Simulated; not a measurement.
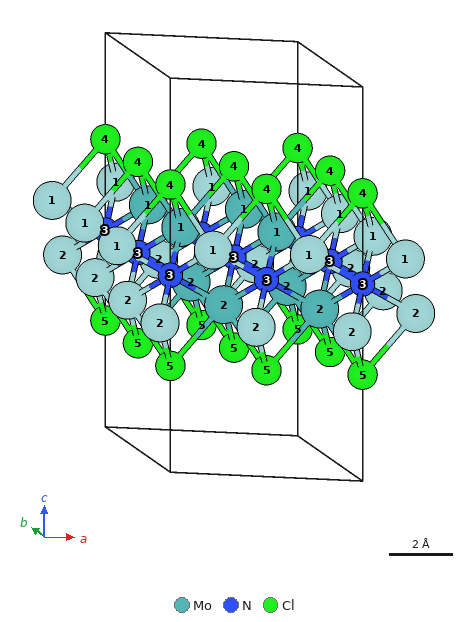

Fig. 1: The structure as given in the input (ball-and-stick view of the 2 × 2 repeat of the cell, with the vacuum cut short, seen slightly off an axis; neighbours outside the cell are drawn fainter; atoms are numbered from 1 in the order of the input).

Band-structure calculation of Mo2NCl2

System: Mo2NCl2 (slab, 5 atoms in the cell).
Method: DFT PBE+D3(BJ), scalar-relativistic, plane waves, PAW, no spin polarisation.

It belongs to a series of runs on one base structure; here: field of -0.20 V/A along the normal, atoms held. Figures and captions count atoms from 1; the log counts them from 0 in places.

Log:
```
Engine: dft, aarch64-unknown-linux-gnu
Pseudopotentials: kind: paw
Pseudopotential: Mo, paw, valence charge 14, recommended cutoff 420 eV (normal), Mo.paw
Pseudopotential: N, paw, valence charge 5, recommended cutoff 420 eV (normal), N.paw
Pseudopotential: Cl, paw, valence charge 7, recommended cutoff 420 eV (normal), Cl.paw
Functional definition: PBE
  parameter kappa = 0.804
  parameter beta = 0.06672455060314922
  exchange = pbe_x(kappa = kappa, mu = beta*pi^2/3)
  correlation = pbe_c(beta = beta)
Crystal: 5 atoms, lattice volume = 298.715 Å³
Basis set: ecut = 420 eV, 5819 PW (Γ), exchange–correlation on 48×48×480 points (8 copies of the dense FFT grid, shifted against one another)
Bands: 29, of which v1, the nominal top of the filled ones, is band 24 counted from 1 (23 counted from 0)
Symmetry: 6 space group operations
k-points: 27 of 225 (time reversal used)
Non-local potential: Mo, projectors of the file, l = 0: 3, l = 1: 2, l = 2: 2, l = 3: 1
Non-local potential: N, projectors of the file, l = 0: 2, l = 1: 2, l = 2: 1
Non-local potential: Cl, projectors of the file, l = 0: 2, l = 1: 2, l = 2: 2
PAW form: soft (Blöchl's): semilocal exchange-correlation on the pseudo side does not see the compensation charge
PAW one-centre angular grid: Mo, 590 points (default); XC on 64 Gauss nodes
PAW one-centre angular grid: N, 110 points (default); XC on 64 Gauss nodes
PAW one-centre angular grid: Cl, 110 points (default); XC on 64 Gauss nodes
Initial density: superposition of atomic densities (neutral atoms: chi_scale 0, normalization atom, screened)
Initial wavefunctions: pseudopotential atomic-orbital guess
Functional: x = pbe(κ = 0.804, μ = 0.2195149727645171), c = pbe(β = 0.06672455060314922)
SCF iter   1: F=—  HF=-12462.211666 eV  |F-HF|=—  |Δ(HF+E_count)|=         —  Δρ=6.22e-2  dr2=1.67e1  ethr=3.10e-3  p=-0.074 e·Å  V_vac-E_F(+/−)=3.72/5.96 eV  ⟨swp⟩=14.4  Hψ=6025  notcnv=0
efield: sawtooth ramp at fractional position 0.7569 (placed from the atoms, in the widest stretch of the axis that holds none; the zero of the levels goes with the place), width 0.4437; the density the first Hamiltonian is built on has a dipole p = -0.074 e·Å; `efield.dipole_correction` is off, so that where the cell repeats along the axis the dipole's images put a field D = -4.49e-2 V/Å through it; the planar-averaged density in the ramp window peaks in size at 2.3e-6 e/Å³
preconditioner: auto → LDOS  [metal: Δε(μ)=0.008 eV  Ē_g=9.484 eV  σ=0.100 eV  W_gap=0.05  n_scr=22 (ndim 8)  ℏωp=12.0 eV  f_vac=0.733  D(μ)=3.00/eV (n_scr^D=14)  β→1.0]
SCF iter   2: F=—  HF=-12459.162510 eV  |F-HF|=—  |Δ(HF+E_count)|=    3.05e0  Δρ=4.12e-2  dr2=6.06e0  ethr=3.10e-3  p=-0.071 e·Å  V_vac-E_F(+/−)=2.74/5.06 eV  ⟨swp⟩=5.5  Hψ=2577  notcnv=0  defer=19
SCF iter   3: F=—  HF=-12458.161025 eV  |F-HF|=—  |Δ(HF+E_count)|=    1.00e0  Δρ=6.85e-3  dr2=1.99e-1  ethr=3.10e-3  p=-0.072 e·Å  V_vac-E_F(+/−)=3.45/5.74 eV  ⟨swp⟩=4.4  Hψ=2358  notcnv=0  defer=17
SCF iter   4: F=—  HF=-12458.128255 eV  |F-HF|=—  |Δ(HF+E_count)|=   3.28e-2  Δρ=1.82e-3  dr2=9.28e-3  ethr=4.24e-4  p=-0.071 e·Å  V_vac-E_F(+/−)=3.42/5.72 eV  ⟨swp⟩=3.6  Hψ=2114  notcnv=0  defer=16
SCF iter   5: F=—  HF=-12458.125220 eV  |F-HF|=—  |Δ(HF+E_count)|=   3.04e-3  Δρ=4.90e-4  dr2=4.89e-4  ethr=1.97e-5  p=-0.071 e·Å  V_vac-E_F(+/−)=3.44/5.74 eV  ⟨swp⟩=3.4  Hψ=1900  notcnv=0  defer=16
SCF iter   6: F=—  HF=-12458.125194 eV  |F-HF|=—  |Δ(HF+E_count)|=   2.66e-5  Δρ=1.16e-4  dr2=2.66e-5  ethr=1.04e-6  p=-0.071 e·Å  V_vac-E_F(+/−)=3.44/5.74 eV  ⟨swp⟩=3.6  Hψ=1865  notcnv=0  defer=16
SCF iter   7: F=—  HF=-12458.125095 eV  |F-HF|=—  |Δ(HF+E_count)|=   9.86e-5  Δρ=4.08e-5  dr2=6.83e-6  ethr=5.66e-8  p=-0.071 e·Å  V_vac-E_F(+/−)=3.44/5.74 eV  ⟨swp⟩=3.7  Hψ=1768  notcnv=0  defer=16
SCF iter   8: F=—  HF=-12458.125097 eV  |F-HF|=—  |Δ(HF+E_count)|=   1.34e-6  Δρ=1.15e-5  dr2=3.00e-7  ethr=1.45e-8  p=-0.071 e·Å  V_vac-E_F(+/−)=3.44/5.74 eV  ⟨swp⟩=2.8  Hψ=1441  notcnv=0  defer=16
SCF iter   9: F=-12458.125097 eV  HF=-12458.125097 eV  |F-HF|=7.04e-8  |Δ(HF+E_count)|=   3.10e-7  Δρ=2.38e-6  dr2=9.31e-9  ethr=2.13e-10  p=-0.071 e·Å  V_vac-E_F(+/−)=3.44/5.74 eV  ⟨swp⟩=25.7  Hψ=10290  notcnv=0
SCF 1 converged in 9 iterations: F = -12458.125097 eV  dr2 = 9.31e-9
  greatest PAW one-centre occupation: 0.998 electrons in one spin orbital (limit 2), on the Mo atom at site 0 (counted from 0), in its partial waves of l = 0
NSCF: frozen V_eff on 25 k-points
efield: sawtooth ramp at fractional position 0.7569 (kept from the solve that this one continues, or follows in the run), width 0.4437; the density the first Hamiltonian is built on has a dipole p = -0.071 e·Å; `efield.dipole_correction` is off, so that where the cell repeats along the axis the dipole's images put a field D = -4.33e-2 V/Å through it; the planar-averaged density in the ramp window peaks in size at 5.6e-7 e/Å³
WARN: The input density's exchange-correlation potential varies sharply where the density is thin. Do not read a vacuum level from v_tot or v_xc, or from such a field of the output density. On a cell that repeats whose density bears no net charge and no dipole along the vacuum's axis use v_es (v_loc + v_h of the components); under efield.dipole_correction with no amplitude use v_es + v_field, which holds any external_charges[].barrier, or the levels of the report's work_function block, which leave it out; under a non-zero efield.amplitude the vacuum is tilted and has no level; on a cell that repeats and bears such a dipole with no correction it is tilted too, and efield.dipole_correction with no amplitude gives each side of its ramp a level where efield: is served; in a cell that repeats whose density bears a net charge (total_charge, or a fill off its count) it is curved and has none; of a slab under crystal.periodic whose density bears no net charge use v_es, which has a level on each side, short of where the two are joined; of another it falls or rises all the way out and has none; of a slab beside external_charges read slab_vacuum_level instead, which it has where they leave it neutral. The grid or the basis barely resolves most such structure, and the values can differ between equally converged runs; as a rule a tighter scf.convergence.dr2_threshold does not remove it. Where the density itself ripples (under the LDA too) a higher basis.ecutwfc lessens it. The files hold the spikes' plane waves up to the density's cutoff. Files: v_tot and the like, and their columns of v_z.tsv (output.write_potential); v_xc and the like, and their columns of v_comp_z.tsv (output.write_potential_components); where files of the output density stand in their place, no point of their own thin density is over the threshold below, and this is of outcome.potential() and, of a run that writes arrays (npy), the arrays of these names. Measured: with its Gaussian average of σ = 0.25 Å subtracted twice, the exchange-correlation potential is over 0.1 eV at 113 of the grid points where the equally averaged density (valence and model cores) is under 1e-3 e/Å³, and 0.125 eV at the most among them, at an averaged density of 1.1e-8 e/Å³. See output.write_potential in the manual, Limitations
SCF converged after 9 iterations
Free energy (F): -12458.125097 eV
Harris-Foulkes:  -12458.125097 eV  (|F-HF|=7.04e-8)
Internal energy: -12458.113519 eV  (E = F + TS)
E sigma→0 (E₀):  -12458.119308 eV
Entropy (-TS):   -0.011578 eV (-2.316 meV/atom)
Fermi energy:    -4.647140 eV
Dipole field:    D = -0.043295 V/Å  (p = -0.071471 e·Å, saw-weighted)
Work function:   not extracted (applied field tilts the vacuum); planar V_es + V_field profile in the machine report
Levels:          The Fermi level and band energies are counted from a zero that moves with the ramp; work functions are not
--- Per-component energies (eV) ---
  E_band       = -1118.002176
  E_kinetic    = 1339.905225
  E_local      = -161435.883193  (includes V_loc(G=0)·N_el)
  E_nonlocal   = 389.777811
  E_hartree    = 79833.801939
  E_xc         = -641.623535
  E_vxc        = -779.158858  (∫ρ·V_xc dr)
  E_paw        = -7848.211508  (= ΣΔE_a)
  E_vpaw       = -300.239247  (= ΣTr[D̂ρ^β])
  E_aug_tail   = 0.000364  (compensation charges beyond the density's cutoff)
  E_efield     = -0.014294  (sawtooth field / dipole correction)
  E_vefield    = -0.014294  (∫n·V_field dr)
  E_ewald      = 75905.805171
  E_disp       = -1.671498  (pairwise vdW)
  E_smearing   = -0.011578  (= −TS)
  E_closure    = 0.000000  (closes the sum)
  Σ components = -12458.125097   (vs F -12458.125097, Δ=0.00e0)
--- Forces (eV/Å), atoms counted from 1 ---
  atom   1  Mo     0.00000000     0.00000000    -0.03754287
  atom   2  Mo     0.00000000    -0.00000000    -0.03152349
  atom   3  N      0.00000000     0.00000000     0.00394237
  atom   4  Cl    -0.00000000    -0.00000000     0.03456612
  atom   5  Cl     0.00000000     0.00000000     0.03054827
  max |Σ_I F_I| component: 9.59e-6 eV/Å
--- 2D stress c σ (N/m, compression-positive) ---
        0.020545       0.000000       0.000000
        0.000000       0.020545       0.000000
        0.000000       0.000000       0.000000
  P = ½ c Tr σ = 0.0205 N/m
--- Band table (eV; the first three rows and the last of 27) ---
  k-point 0: bands = ["-66.7702", "-66.6668", "-41.2638", "-40.6575", "-40.6420", "-40.6420", "-40.5514", "-40.5514", "-22.5220", "-22.0845", "-21.3025", "-13.3958", "-11.7048", "-11.7048", "-10.6501", "-9.7302", "-8.2769", "-8.2769", "-7.6204", "-7.6204", "-6.7122", "-5.7270", "-5.7270", "-5.4430", "-5.4430", "-4.2225", "-3.7088", "-3.7088", "-2.8442"]
  k-point 1: bands = ["-66.7671", "-66.6656", "-41.2575", "-40.6964", "-40.6502", "-40.6270", "-40.5685", "-40.5526", "-22.4685", "-22.0442", "-21.2950", "-13.3078", "-11.8064", "-11.6813", "-10.5927", "-9.7493", "-8.4102", "-8.2780", "-7.9188", "-7.7031", "-6.6143", "-6.1201", "-5.7203", "-5.4610", "-5.3497", "-3.8714", "-3.8058", "-3.6800", "-2.5750"]
  k-point 2: bands = ["-66.7580", "-66.6624", "-41.2403", "-40.7690", "-40.6724", "-40.6303", "-40.6074", "-40.5570", "-22.3162", "-21.9276", "-21.2753", "-13.0678", "-12.0194", "-11.6239", "-10.5004", "-9.8011", "-8.7924", "-8.5493", "-8.3030", "-7.8743", "-6.9373", "-6.3727", "-5.6648", "-5.4334", "-5.1412", "-3.9740", "-3.5894", "-3.2700", "-1.9496"]
  k-point 26: bands = ["-66.6660", "-66.6577", "-41.1021", "-41.0727", "-41.0720", "-40.8154", "-40.6818", "-40.6812", "-21.3562", "-20.8337", "-20.7849", "-12.3936", "-12.3930", "-11.5050", "-10.8809", "-10.8633", "-10.3449", "-10.3206", "-10.2703", "-9.3875", "-6.8559", "-6.8521", "-4.5377", "-4.3328", "-4.3288", "-2.8008", "-2.7882", "-2.6595", "-2.1514"]
```

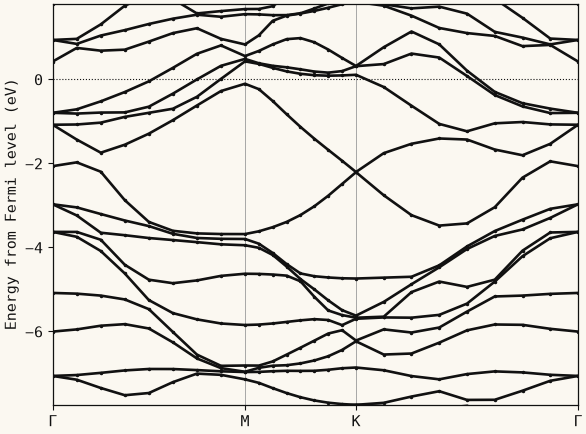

Fig. 2: Band structure along Γ–M–K–Γ, with energies from the Fermi level. Bands cross the Fermi level: a metal at this level of theory.

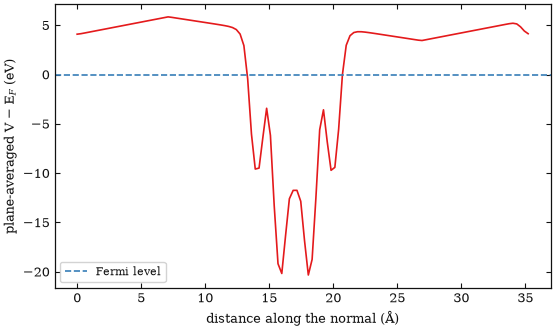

Fig. 3: Plane average of the electrostatic potential energy of an electron across the cell, from the Fermi level.

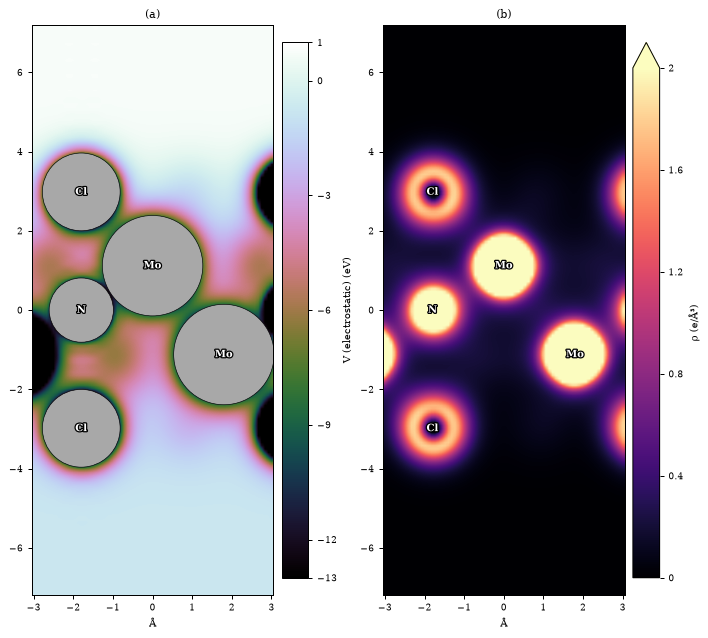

Fig. 4: (a) electrostatic potential (local pseudopotential plus Hartree) felt by an electron; (b) valence electron density on the (110) plane of the calculation cell, a cut from vacuum to vacuum. Grey discs, where drawn, cover atomic cores. Atoms in the plane: Mo, N and Cl. Mo–N (2.12 Å): the density is about 0.7 e/Å³ at the midpoint. Mo–Cl (2.59 Å): ρ at the midpoint is about 0.37 e/Å³. The density dies away to nearly zero in the vacuum. In a PAW calculation such maps are meaningful between the atoms, not at the nuclei.

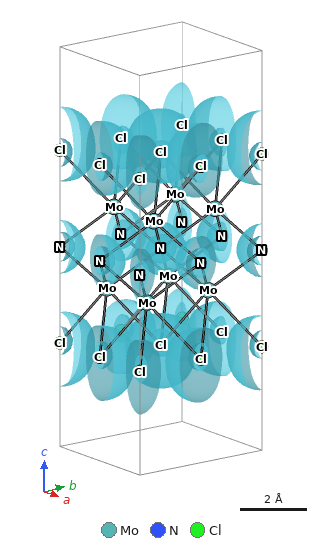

Fig. 5: Isosurface of the electron localisation function at 0.7 (cyan), seen slightly off an axis. Only the valence region is drawn (cores and ρ < 0.01 e/Å³ removed). Sticks mark near contacts. Counts are for one cell; the picture repeats the cell along the surface. Along the contacts the grid gives the following. Mo–N (2.12 Å): the ELF peaks at about 0.80 in the valence shell of N, 0.6 Å from its nucleus, and drops to about 0.20 between the two atoms (no shared pair; the contact is polar). Mo–Cl (2.59 Å): the ELF is about 0.25 at the midpoint; a polar contact without a shared pair, in a metal.

This output came from the following input.

Input:
```yaml
crystal:
  lattice:
    - [3.1165732492, 0.0, 0.0]
    - [-1.5582866246, 2.6990316065, 0.0]
    - [0.0, 0.0, 35.5117031448]
  atoms:
    - { symbol: Mo, position: [0.3333333333, 0.6666666667, 0.5102813894] }
    - { symbol: Mo, position: [0.6666666667, 0.3333333333, 0.447149457] }
    - { symbol: "N", position: [0.0, 0.0, 0.4787154232] }
    - { symbol: Cl, position: [0.0, 0.0, 0.5627010979] }
    - { symbol: Cl, position: [0.0, 0.0, 0.3947297485] }
  periodic: [true, true, false]
basis:
  ecutwfc: 420
kpoints:
  mp_grid: { grid: [15, 15, 1] }
  band_path:
    path:
      - [0, 0, 0]
      - [0.5, 0, 0]
      - [0.3333333333333, 0.3333333333333, 0]
      - [0, 0, 0]
    npoints: 8
hamiltonian:
  xc: pbe
  dispersion: d3bj
scf:
  occupations: { method: gaussian, width: 0.1 }
output:
  forces: true
  stress: true
  eigenvalues: true
  write_density: true
  write_potential: true
  elf: true
  volumetric_format: npy
efield:
  axis: 3
  amplitude: -0.2
```

Launch command:
```bash
dft run input.yaml --threads 2 --pin off --max-ram 6144MiB --backend cpu --events-out ev --progress --plain --runs-dir out
```

Results in brief:

| quantity | value |
| --- | --- |
| outcome | converged |
| electrons treated | 47 |
| free energy | −12458.1251 eV |
| Fermi energy | −4.647 eV |
| gap on the k-point mesh | none (metallic) |
| largest force (length of the vector) | 0.038 eV/Å |
| hardware | 2 threads of an Arm (aarch64) CPU, shared host |
| wall time | 21 s (CPU time 41 s) |
| peak memory | 0.54 GiB |

Remarks:

The program warns: the exchange-correlation potential is rough where the density is thin. The cell holds an odd number of electrons but the run has no spin polarisation, so it comes out as a metal.
